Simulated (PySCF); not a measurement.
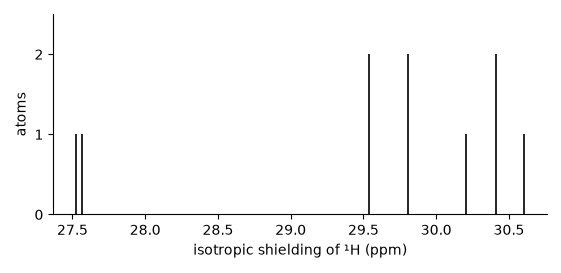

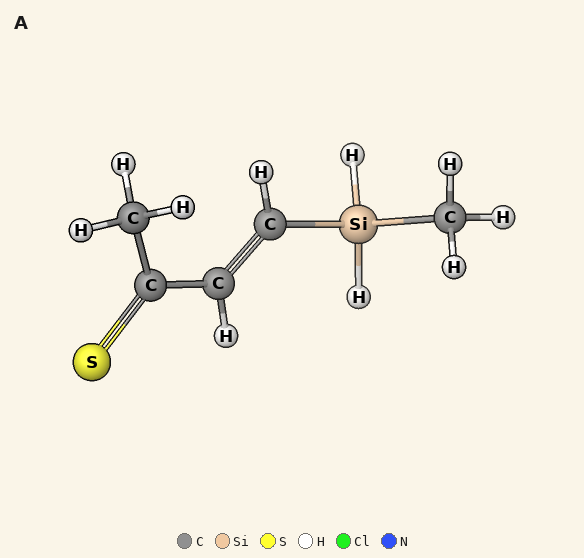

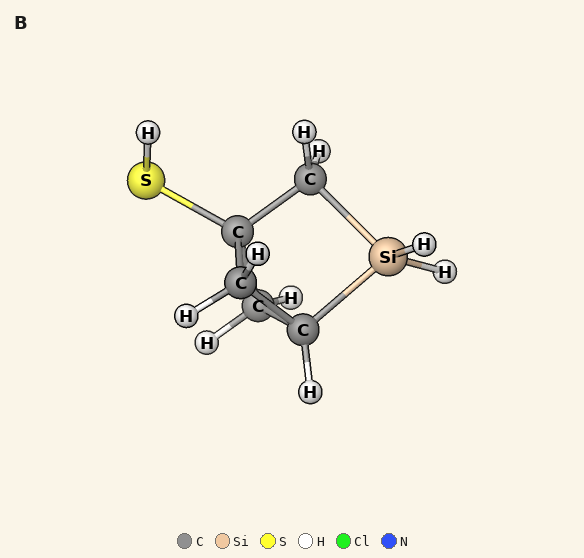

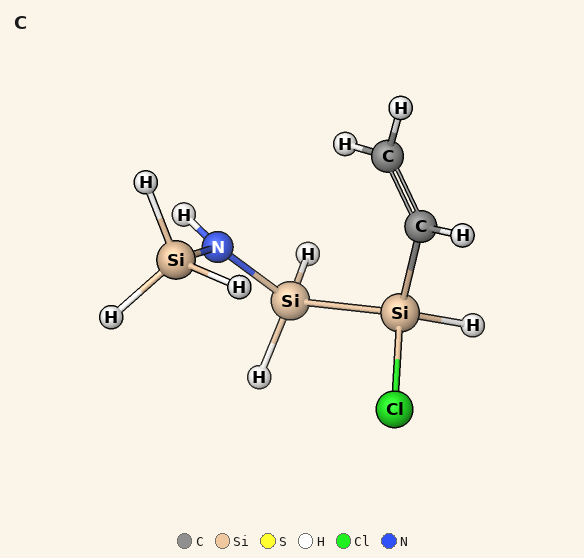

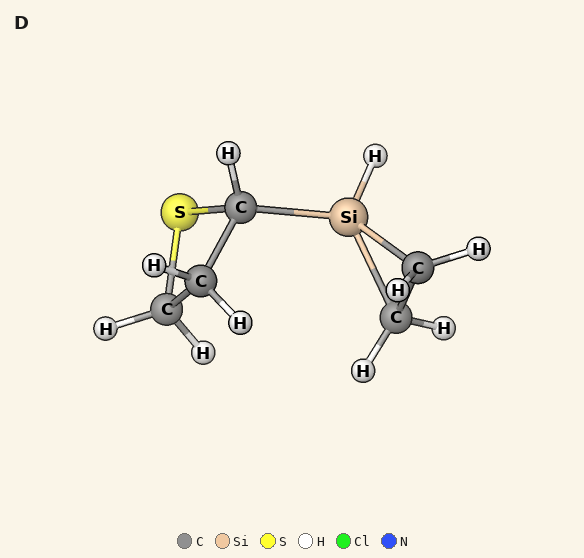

The sticks are computed shieldings of one of the molecules, for one fixed geometry (GFN2-xTB) with near-equal lines merged to their mean. Low shielding means a high chemical shift. Method: GIAO PBE0/pcSseg-1 NMR shielding, non-relativistic, gas phase (PySCF 2.14.0).

Match the spectrum to a structure.

Answer. B, `S[C@]12C[SiH2][C@H](C1)C2`. Its 10 H atoms give lines at 27.52, 27.56, 29.54 (2 atoms), 29.80 (2 atoms), 30.21, 30.41 (2 atoms), 30.61 ppm.

The geometry is semi-empirical. Around Si such bond lengths and angles can be off by a tenth of an ångström or more and by several degrees, and values that hang on the shape move with them.

Run times: 4 timed runs behind this (PBE0/pcSseg-1 NMR shielding; inputs of 17 atoms) took 53 to 71 s of wall time each, on one thread of Arm Neoverse N1. The hosts were shared, so the times are rough.
